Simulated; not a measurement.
# SiBCl: one candidate structure, part 3 of 3

Where does SiBCl go from the start given, KLiTe type (P4/nmm, No. 129)?

DFT r2SCAN, scalar-relativistic, plane waves, PAW. The steps go on from the part before.

## (4) Full relaxation

input.yaml

```yaml
crystal:
  lattice:
    - [4.2688307159, 0.0, 0.0]
    - [0.0, 4.2688307159, 0.0]
    - [0.0, 0.0, 5.9477912776]
  atoms:
    - { symbol: Si, position: [0.0, 0.0, 0.0] }
    - { symbol: Si, position: [0.5, 0.5, 0.0] }
    - { symbol: B, position: [0.5, 0.0, 0.9800319565] }
    - { symbol: B, position: [0.0, 0.5, 0.0199680435] }
    - { symbol: Cl, position: [0.5, 0.0, 0.3157389512] }
    - { symbol: Cl, position: [0.0, 0.5, 0.6842610488] }
basis:
  ecutwfc: 500
kpoints:
  mp_grid: { grid: [10, 10, 6] }
hamiltonian:
  xc: r2scan
scf:
  occupations: { method: gaussian, width: 0.1 }
output:
  forces: true
  stress: true
  eigenvalues: true
relax:
  adjacent_minimum: "off"
  f_tol: 0.01
  max_steps: 80
  cell: { stress_tol: 0.05 }
```

Started as:

```
> dft run input.yaml --threads 1 --pin off --max-ram 2560MiB --backend cpu --events-out ev --progress --plain --runs-dir out
```

Log:

```text
Warning: RAYON_NUM_THREADS=1 ignored (pool sized by the plan → 1); use --threads N
Engine: dft, aarch64-unknown-linux-gnu
Pseudopotentials: kind: paw
Pseudopotential: Si, paw, valence charge 4, recommended cutoff 500 eV (meta_gga), Si.paw
Pseudopotential: B, paw, valence charge 3, recommended cutoff 500 eV (meta_gga), B.paw
Pseudopotential: Cl, paw, valence charge 7, recommended cutoff 500 eV (meta_gga), Cl.paw
Functional definition: r2SCAN
  parameter k0 = 0.174
  parameter k1 = 0.065
  parameter a1 = 4.9479
  exchange = r2scan_x(k0 = k0, k1 = k1, a1 = a1)
  correlation = r2scan_c
Crystal: 6 atoms, lattice volume = 108.386 Å³
Basis set: ecut = 500 eV, 2757 PW (Γ), exchange–correlation on 128×128×180 points (64 copies of the dense FFT grid, shifted against one another)
Bands: 20, of which v1, the nominal top of the filled ones, is band 14 counted from 1 (13 counted from 0)
Symmetry: 16 space group operations
Space group: P4/nmm (ITA 129), of the structure as read, at distance tolerance 4.8e-5 Å
k-points: 84 of 600
Non-local potential: Si, projectors of the file, l = 0: 2, l = 1: 2, l = 2: 2
Non-local potential: B, projectors of the file, l = 0: 2, l = 1: 2, l = 2: 1
Non-local potential: Cl, projectors of the file, l = 0: 2, l = 1: 2, l = 2: 2
PAW form: soft (Blöchl's): semilocal exchange-correlation on the pseudo side does not see the compensation charge
PAW frozen core: Si, regenerated for the run's functional (the file was generated under x = pbe(κ = 0.804, μ = 0.2195149727645171), c = pbe(β = 0.06672455060314922))
PAW frozen core: B, regenerated for the run's functional (the file was generated under x = pbe(κ = 0.804, μ = 0.2195149727645171), c = pbe(β = 0.06672455060314922))
PAW frozen core: Cl, regenerated for the run's functional (the file was generated under x = pbe(κ = 0.804, μ = 0.2195149727645171), c = pbe(β = 0.06672455060314922))
PAW one-centre angular grid: Si, 302 points (default); XC on 160 Gauss nodes
PAW one-centre angular grid: B, 302 points (default); XC on 160 Gauss nodes
PAW one-centre angular grid: Cl, 302 points (default); XC on 160 Gauss nodes
Initial density: superposition of atomic densities (neutral atoms: chi_scale 0, normalization atom), corrected by the library's trained network
Initial wavefunctions: pseudopotential atomic-orbital guess
Functional: x = r2scan, c = r2scan; τ floored in thin density (d = 2e-4 eV/Å³)
SCF iter   1: F=—  HF=-3756.067940 eV  |F-HF|=—  |Δ(HF+E_count)|=         —  Δρ=6.81e-3  dr2=1.27e-1  dr2_τ=1.52e-1  ethr=1.77e-3  ⟨swp⟩=7.1  Hψ=10097  notcnv=0
preconditioner: auto → LDOS  [metal: Δε(μ)=0.004 eV  Ē_g=10.418 eV  σ=0.100 eV  W_gap=0.02  n_scr=20 (ndim 8)  ℏωp=18.9 eV  f_vac=0.035  D(μ)=2.38/eV (n_scr^D=14)  β→1.0]
SCF iter   2: F=—  HF=-3756.137699 eV  |F-HF|=—  |Δ(HF+E_count)|=   6.98e-2  Δρ=4.19e-3  dr2=4.37e-2  dr2_τ=1.98e-3  ethr=4.53e-4  ⟨swp⟩=2.1  Hψ=3747  notcnv=0  defer=128
SCF iter   3: F=—  HF=-3756.131060 eV  |F-HF|=—  |Δ(HF+E_count)|=   6.64e-3  Δρ=2.06e-3  dr2=9.24e-3  dr2_τ=4.96e-4  ethr=1.56e-4  ⟨swp⟩=2.0  Hψ=2808  notcnv=0  defer=128
SCF iter   4: F=—  HF=-3756.128839 eV  |F-HF|=—  |Δ(HF+E_count)|=   2.22e-3  Δρ=4.98e-4  dr2=6.32e-4  dr2_τ=1.95e-6  ethr=3.30e-5  ⟨swp⟩=2.5  Hψ=2589  notcnv=0  defer=128
SCF iter   5: F=—  HF=-3756.128718 eV  |F-HF|=—  |Δ(HF+E_count)|=   1.21e-4  Δρ=9.34e-5  dr2=1.57e-5  dr2_τ=1.62e-7  ethr=2.26e-6  ⟨swp⟩=2.1  Hψ=2320  notcnv=0  defer=128
SCF iter   6: F=—  HF=-3756.128719 eV  |F-HF|=—  |Δ(HF+E_count)|=   1.16e-6  Δρ=1.57e-5  dr2=2.58e-7  dr2_τ=2.12e-8  ethr=5.62e-8  ⟨swp⟩=2.2  Hψ=2746  notcnv=0  defer=128
SCF iter   7: F=-3756.128719 eV  HF=-3756.128719 eV  |F-HF|=3.67e-9  |Δ(HF+E_count)|=   5.89e-8  Δρ=3.87e-6  dr2=1.61e-8  dr2_τ=1.49e-9  ethr=3.57e-10  ⟨swp⟩=11.0  Hψ=9033  notcnv=0
SCF 1 converged in 7 iterations: F = -3756.128719 eV  dr2 = 1.61e-8
relax step   1: F+E_penalty+E_count = -3756.12871879 eV  Δ(F+E_penalty+E_count) = +0.000e0 eV  max|allowed force component| = 1.689e-1 eV/Å  Δτ_max = 0.0000 Å  P = +0.048 GPa  Ω = 108.386 Å³  (7 SCF iters, dr2 threshold 1.00e-7 eV, accepted)
Crystal: 6 atoms, lattice volume = 108.783 Å³
Initial density: handed on by an earlier stage of this run
Initial wavefunctions: those handed on with the density
iter 1 solved again at ethr=2.17e-5 eV; its pass at ethr=3.10e-3 eV (dr2=6.08e-3 eV) is discarded
SCF iter   1: F=—  HF=-3756.132144 eV  |F-HF|=—  |Δ(HF+E_count)|=         —  Δρ=2.22e-3  dr2=5.71e-3  dr2_τ=7.54e-3  ethr=2.17e-5  ⟨swp⟩=2.1  Hψ=10241  notcnv=0
preconditioner: auto → Kerker (q_TF=auto, 2.176 Å⁻¹)  [metal: Δε(μ)=0.021 eV  Ē_g=10.310 eV  σ=0.100 eV  W_gap=0.12  n_scr=20 (ndim 8)  ℏωp=18.8 eV  f_vac=0.009  D(μ)=2.08/eV (n_scr^D=14)]
SCF iter   2: F=—  HF=-3756.133507 eV  |F-HF|=—  |Δ(HF+E_count)|=   1.36e-3  Δρ=1.26e-3  dr2=1.75e-3  dr2_τ=1.73e-5  ethr=2.04e-5  ⟨swp⟩=2.5  Hψ=2857  notcnv=0
SCF iter   3: F=—  HF=-3756.133377 eV  |F-HF|=—  |Δ(HF+E_count)|=   1.29e-4  Δρ=1.76e-4  dr2=6.89e-5  dr2_τ=1.61e-6  ethr=6.26e-6  ⟨swp⟩=2.7  Hψ=2651  notcnv=0
SCF iter   4: F=—  HF=-3756.133377 eV  |F-HF|=—  |Δ(HF+E_count)|=   5.70e-7  Δρ=6.21e-5  dr2=9.43e-6  dr2_τ=2.40e-7  ethr=2.46e-7  ⟨swp⟩=2.8  Hψ=2954  notcnv=0
SCF iter   5: F=—  HF=-3756.133378 eV  |F-HF|=—  |Δ(HF+E_count)|=   1.76e-6  Δρ=2.21e-5  dr2=1.68e-6  dr2_τ=4.32e-8  ethr=3.37e-8  ⟨swp⟩=2.2  Hψ=2698  notcnv=0
SCF iter   6: F=-3756.133379 eV  HF=-3756.133379 eV  |F-HF|=2.76e-8  |Δ(HF+E_count)|=   7.96e-8  Δρ=7.01e-6  dr2=1.50e-7  dr2_τ=1.16e-9  ethr=2.14e-9  ⟨swp⟩=6.9  Hψ=8090  notcnv=0
SCF 2 converged in 6 iterations: F = -3756.133379 eV  dr2 = 1.50e-7
relax step   2: F+E_penalty+E_count = -3756.13337854 eV  Δ(F+E_penalty+E_count) = -4.660e-3 eV  max|allowed force component| = 4.960e-2 eV/Å  Δτ_max = 0.0246 Å  P = +0.031 GPa  Ω = 108.783 Å³  energy of the carried Pulay correction = -2.688e-5 eV  (6 SCF iters, dr2 threshold 6.00e-7 eV, accepted)
Crystal: 6 atoms, lattice volume = 109.442 Å³
Basis set: ecut = 500 eV, 2773 PW (Γ), exchange–correlation on 128×128×180 points (64 copies of the dense FFT grid, shifted against one another)
iter 1 solved again at ethr=9.47e-6 eV; its pass at ethr=3.10e-3 eV (dr2=2.65e-3 eV) is discarded
SCF iter   1: F=—  HF=-3756.129370 eV  |F-HF|=—  |Δ(HF+E_count)|=         —  Δρ=1.03e-3  dr2=2.76e-3  dr2_τ=5.69e-3  ethr=9.47e-6  ⟨swp⟩=2.2  Hψ=10221  notcnv=0
preconditioner: auto → LDOS  [metal: Δε(μ)=0.027 eV  Ē_g=10.320 eV  σ=0.100 eV  W_gap=0.15  n_scr=20 (ndim 8)  ℏωp=18.8 eV  f_vac=0.011  D(μ)=2.15/eV (n_scr^D=14)  β→1.0]
SCF iter   2: F=—  HF=-3756.135367 eV  |F-HF|=—  |Δ(HF+E_count)|=   6.00e-3  Δρ=1.03e-3  dr2=2.72e-3  dr2_τ=9.27e-5  ethr=9.47e-6  ⟨swp⟩=2.0  Hψ=3174  notcnv=0
preconditioner: auto → Kerker (q_TF=auto, 2.174 Å⁻¹)  [metal: Δε(μ)=0.027 eV  Ē_g=10.306 eV  σ=0.100 eV  W_gap=0.15  n_scr=20 (ndim 8)  ℏωp=18.8 eV  f_vac=0.010  D(μ)=2.16/eV (n_scr^D=14)  β→0.5]
SCF iter   3: F=—  HF=-3756.134639 eV  |F-HF|=—  |Δ(HF+E_count)|=   7.28e-4  Δρ=3.39e-4  dr2=1.03e-4  dr2_τ=1.79e-6  ethr=9.47e-6  ⟨swp⟩=2.1  Hψ=2349  notcnv=0
SCF iter   4: F=—  HF=-3756.134648 eV  |F-HF|=—  |Δ(HF+E_count)|=   8.37e-6  Δρ=6.74e-5  dr2=9.26e-6  dr2_τ=2.19e-7  ethr=3.68e-7  ⟨swp⟩=2.1  Hψ=2702  notcnv=0
SCF iter   5: F=—  HF=-3756.134652 eV  |F-HF|=—  |Δ(HF+E_count)|=   4.24e-6  Δρ=2.09e-5  dr2=5.33e-7  dr2_τ=4.11e-8  ethr=3.31e-8  ⟨swp⟩=2.4  Hψ=2793  notcnv=0
SCF iter   6: F=-3756.134652 eV  HF=-3756.134652 eV  |F-HF|=7.32e-9  |Δ(HF+E_count)|=   5.09e-7  Δρ=5.81e-6  dr2=6.64e-8  dr2_τ=2.41e-9  ethr=5.49e-10  ⟨swp⟩=6.3  Hψ=8111  notcnv=0
SCF 3 converged in 6 iterations: F = -3756.134652 eV  dr2 = 6.64e-8
relax step   3: F+E_penalty+E_count = -3756.13465245 eV  Δ(F+E_penalty+E_count) = -1.274e-3 eV  max|allowed force component| = 1.595e-2 eV/Å  Δτ_max = 0.0167 Å  P = +0.027 GPa  Ω = 109.442 Å³  energy of the carried Pulay correction = -7.131e-5 eV  (6 SCF iters, dr2 threshold 1.54e-7 eV, accepted)
[... 11 lines left out ...]
relax step   4: F+E_penalty+E_count = -3756.13523581 eV  Δ(F+E_penalty+E_count) = -5.834e-4 eV  max|allowed force component| = 2.218e-2 eV/Å  Δτ_max = 0.0184 Å  P = +0.028 GPa  Ω = 110.390 Å³  energy of the carried Pulay correction = -1.348e-4 eV  (6 SCF iters, dr2 threshold 6.82e-8 eV, accepted)
[... 10 lines left out ...]
relax step   5: F+E_penalty+E_count = -3756.13530698 eV  Δ(F+E_penalty+E_count) = -7.117e-5 eV  max|allowed force component| = 1.569e-2 eV/Å  Δτ_max = 0.0056 Å  P = +0.023 GPa  Ω = 110.757 Å³  energy of the carried Pulay correction = -1.592e-4 eV  (5 SCF iters, dr2 threshold 6.85e-8 eV, accepted)
[... 9 lines left out ...]
relax step   6: F+E_penalty+E_count = -3756.13534700 eV  Δ(F+E_penalty+E_count) = -4.002e-5 eV  max|allowed force component| = 4.155e-4 eV/Å  Δτ_max = 0.0018 Å  P = -0.004 GPa  Ω = 110.777 Å³  energy of the carried Pulay correction = -1.606e-4 eV  (5 SCF iters, dr2 threshold 2.15e-8 eV, accepted)
Initial wavefunctions: pseudopotential atomic-orbital guess (no wavefunctions were taken with the density)
iter 1 solved again at ethr=8.17e-7 eV; its pass at ethr=3.10e-3 eV (dr2=2.29e-4 eV) is discarded
SCF iter   1: F=—  HF=-3756.135496 eV  |F-HF|=—  |Δ(HF+E_count)|=         —  Δρ=3.06e-5  dr2=5.31e-8  dr2_τ=2.03e-7  ethr=8.17e-7  ⟨swp⟩=3.0  Hψ=14864  notcnv=0
eigensolver tolerance schedule: the retry pair's looser diagonalisation over-reported the residual by 4308.65 of it (diagonalisation noise at an unbounded share of the residual, at the tolerance the schedule requests for it); recorded, not acted on — ethr = c·dr2/N_el stays at c = 1.0e-1
preconditioner: auto → LDOS  [metal: Δε(μ)=0.011 eV  Ē_g=10.306 eV  σ=0.100 eV  W_gap=0.06  n_scr=20 (ndim 8)  ℏωp=18.7 eV  f_vac=0.024  D(μ)=2.23/eV (n_scr^D=14)  β→1.0]
SCF iter   2: F=—  HF=-3756.135508 eV  |F-HF|=—  |Δ(HF+E_count)|=   1.27e-5  Δρ=1.39e-6  dr2=1.56e-9  dr2_τ=1.99e-10  ethr=1.90e-10  ⟨swp⟩=3.0  Hψ=3677  notcnv=0
SCF iter   3: F=—  HF=-3756.135508 eV  |F-HF|=—  |Δ(HF+E_count)|=   1.32e-9  Δρ=8.96e-7  dr2=2.03e-9  dr2_τ=8.23e-11  ethr=1.00e-12  ⟨swp⟩=8.0  Hψ=9431  notcnv=0
SCF iter   4: F=-3756.135508 eV  HF=-3756.135508 eV  |F-HF|=1.96e-11  |Δ(HF+E_count)|=  5.63e-10  Δρ=1.24e-7  dr2=2.81e-11  dr2_τ=1.73e-12  ethr=1.00e-12  ⟨swp⟩=3.8  Hψ=7712  notcnv=0
SCF 7 converged in 4 iterations: F = -3756.135508 eV  dr2 = 2.81e-11
relax step   7: F+E_penalty+E_count = -3756.13550828 eV  Δ(F+E_penalty+E_count) = -1.613e-4 eV  max|allowed force component| = 3.332e-4 eV/Å  Δτ_max = 0.0000 Å  P = -0.003 GPa  Ω = 110.777 Å³  stress off target by 6.32e-3 GPa  SCF on the basis re-selected at this cell (its energy is not comparable with the rows above)  (4 SCF iters)
basis re-selected at this cell: Δ(F+E_penalty+E_count) = -1.613e-4 eV, ΔP = +0.001 GPa vs the last step (what re-selecting the basis moved, of the pressure what is left beyond the Pulay correction that the steps carried, after the strain that the cell walked since its last selection, with what the two solves' SCF thresholds leave and, on support functions, any second-order correction that the steps lacked; it is no measure of the basis error at this ecutwfc). This SCF's stress stands 6.32e-3 GPa from its target on what of the cell is left free (relax.cell.stress_tol is 5.00e-2 GPa) and its largest allowed force component is 3.33e-4 eV/Å (relax.f_tol is 1.00e-2 eV/Å): within both
SCF converged after 4 iterations
Free energy (F): -3756.135508 eV
Harris-Foulkes:  -3756.135508 eV  (|F-HF|=1.96e-11)
Internal energy: -3756.124339 eV  (E = F + TS)
E sigma→0 (E₀):  -3756.129924 eV
Entropy (-TS):   -0.011169 eV (-1.861 meV/atom)
Fermi energy:    4.808349 eV
--- Per-component energies (eV) ---
  E_band       = -58.077115
  E_kinetic    = 491.969660
  E_local      = -757.943282  (includes V_loc(G=0)·N_el)
  E_nonlocal   = 130.659277
  E_hartree    = 251.144193
  E_xc         = -370.991103
  E_vxc        = -448.108537  (∫ρ·V_xc dr)
  E_paw        = -2530.346969  (= ΣΔE_a)
  E_vpaw       = 0.640674  (= ΣTr[D̂ρ^β])
  E_aug_tail   = 0.000081  (compensation charges beyond the density's cutoff)
  E_vtau       = 22.416604  (kinetic-family band-sum trace: ∫τ·v_τ [+ j·A + Jᵃ·Aᵃ] dr)
  E_ewald      = -970.153633
  E_core_change = -0.462564  (= ΣΔE_core)
  E_smearing   = -0.011169  (= −TS)
  E_closure    = 0.000000  (closes the sum)
  Σ components = -3756.135508   (vs F -3756.135508, Δ=0.00e0)
--- Forces (eV/Å), atoms counted from 1 ---
  atom   1  Si    -0.00000000     0.00000000    -0.00000000
  atom   2  Si     0.00000000     0.00000000    -0.00000000
  atom   3  B     -0.00000000     0.00000000    -0.00033316
  atom   4  B      0.00000000     0.00000000     0.00033316
  atom   5  Cl    -0.00000000     0.00000000    -0.00015578
  atom   6  Cl     0.00000000     0.00000000     0.00015578
  max |Σ_I F_I| component: 2.78e-16 eV/Å
--- Stress (GPa, compression-positive) ---
       -0.006318      -0.000000       0.000000
       -0.000000      -0.006318      -0.000000
        0.000000      -0.000000       0.002720
  P = ⅓ Tr σ = -0.0033 GPa (-0.033 kbar)
--- Band table (eV; the first three rows and the last of 84) ---
  k-point 0: bands = ["-12.9062", "-12.3243", "-7.2459", "-2.2750", "-2.0145", "-2.0145", "-0.1447", "0.3702", "0.4231", "0.6046", "0.6046", "2.0460", "2.0460", "4.6760", "4.6760", "6.9570", "7.5367", "8.5145", "9.4194", "10.2341"]
  k-point 1: bands = ["-12.8782", "-12.3592", "-7.2295", "-2.4073", "-1.9972", "-1.9972", "0.0637", "0.3743", "0.4819", "0.5123", "0.5123", "2.1461", "2.1461", "4.6475", "4.6475", "6.8964", "7.1713", "8.2315", "9.3529", "10.2445"]
  k-point 2: bands = ["-12.8071", "-12.4441", "-7.1963", "-2.6279", "-1.9608", "-1.9608", "0.3497", "0.3497", "0.3824", "0.4523", "0.6053", "2.3262", "2.3262", "4.5864", "4.5864", "6.5681", "6.7825", "7.6610", "9.3285", "10.2655"]
  k-point 83: bands = ["-12.3968", "-12.3968", "-4.9020", "-4.9020", "-4.4249", "-4.4249", "-0.6059", "-0.6059", "0.7692", "0.7692", "1.9207", "1.9207", "6.0979", "6.0979", "7.6578", "7.6578", "7.7581", "7.7581", "10.1123", "10.1123"]
--- Relaxed structure (6 steps of the walk, 6 accepted, 1 SCFs on fresh bases) ---
  F+E_penalty+E_count = -3756.13550828 eV   max|allowed force component| = 3.332e-4 eV/Å   (the final SCF, on the basis selected at the relaxed cell)
  cell:  # Å, volume = 110.7772 Å³
    - [4.260602343686223, -3.704653670528282e-35, 0.0]
    - [-3.704653670528282e-35, 4.260602343686223, 0.0]
    - [0.0, 0.0, 6.102507918356044]
  atoms:
    - { symbol: Si, position: [1.1234966365593597e-36, -5.507336453722353e-38, 9.721947722621875e-20] }
    - { symbol: Si, position: [0.5, 0.5, 9.721947722621875e-20] }
    - { symbol: B, position: [0.5, -1.4319074779678035e-37, 0.9831927300660699] }
    - { symbol: B, position: [-1.4759661695975903e-36, 0.5, 0.0168072699339303] }
    - { symbol: Cl, position: [0.5, 2.533374768712291e-37, 0.3118047660244907] }
    - { symbol: Cl, position: [6.388510286317933e-37, 0.5, 0.6881952339755096] }
```

Run time: 5.4 min. Hardware: 1 thread of Arm Neoverse N1, shared host; peak memory 0.69 GiB.

Step by step:

| step | E - E(step 1) (eV/cell) | largest force component (eV/Å) | pressure (GPa) | volume (Å³) |
| --- | --- | --- | --- | --- |
| 1 | 0.0000 | 0.1689 | 0.05 | 108.39 |
| 2 | -0.0047 | 0.0496 | 0.03 | 108.78 |
| 3 | -0.0059 | 0.0160 | 0.03 | 109.44 |
| 4 | -0.0065 | 0.0222 | 0.03 | 110.39 |
| 5 | -0.0066 | 0.0157 | 0.02 | 110.76 |
| 6 | -0.0066 | 0.0004 | 0.00 | 110.78 |
| 7 | -0.0068 | 0.0003 | 0.00 | 110.78 |

Step 1 is the start. Step 7 repeats the geometry before it on a plane-wave basis chosen anew for that cell, so its energy need not be comparable with the rows above.

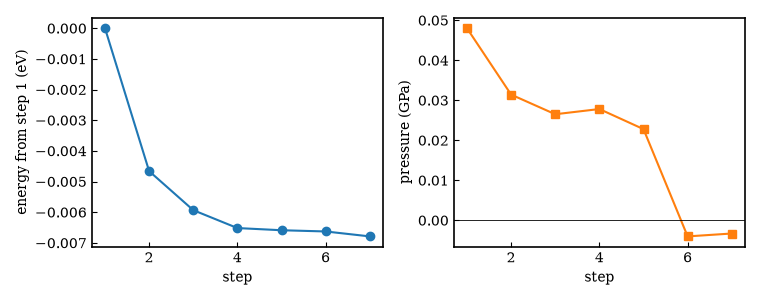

Energy and pressure along the relaxation.

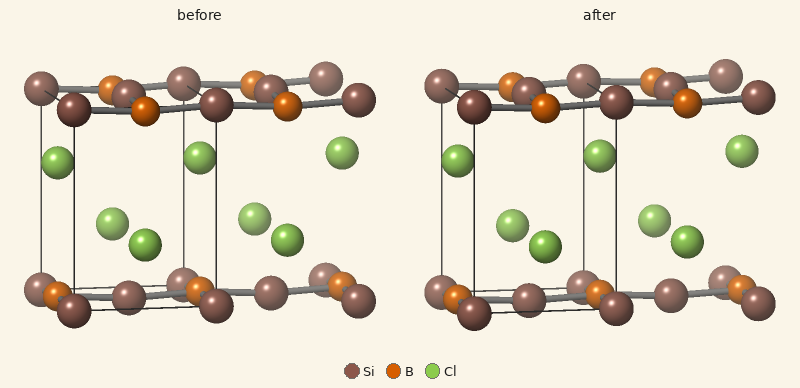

Before and after, at one scale.

|  | before | after | change |
| --- | --- | --- | --- |
| a (Å) | 4.269 | 4.261 | -0.2 % |
| b (Å) | 4.269 | 4.261 | -0.2 % |
| c (Å) | 5.948 | 6.103 | +2.6 % |
| volume (Å³/atom) | 18.06 | 18.46 | +2.2 % |
| shortest distance (Å) | 1.997 | 2.005 | +0.4 % |
| space group (0.01 Å) | P4/nmm | P4/nmm | same |

The run keeps the 16 symmetry operations of the start, so it could not have lowered the symmetry.

## (5) Results

This closing draws on all 3 parts. Changes of volume or cell count from the first structure of part 1.

Formation energies count from the elements, computed with the same settings in runs not shown here.

```
                          quantity                                                                      value
                              cell  a = 4.261 Å, b = 4.261 Å, c = 6.103 Å, α = 90.00°, β = 90.00°, γ = 90.00°
                       space group                                                           P4/nmm (No. 129)
                            volume                                                              18.46 Å³/atom
                   gap on the mesh                                                               none (metal)
formation energy from the elements                                                             +0.358 eV/atom
```

What this shows: The space group stayed P4/nmm, and from the first guess the volume went from 16.34 to 18.46 Å³/atom. The formation energy of +0.36 eV/atom is positive, so the elements lie lower than this structure; another structure of the compound can lie lower. The final runs have no spin polarisation, so no magnetic state was tried and one may lie lower.
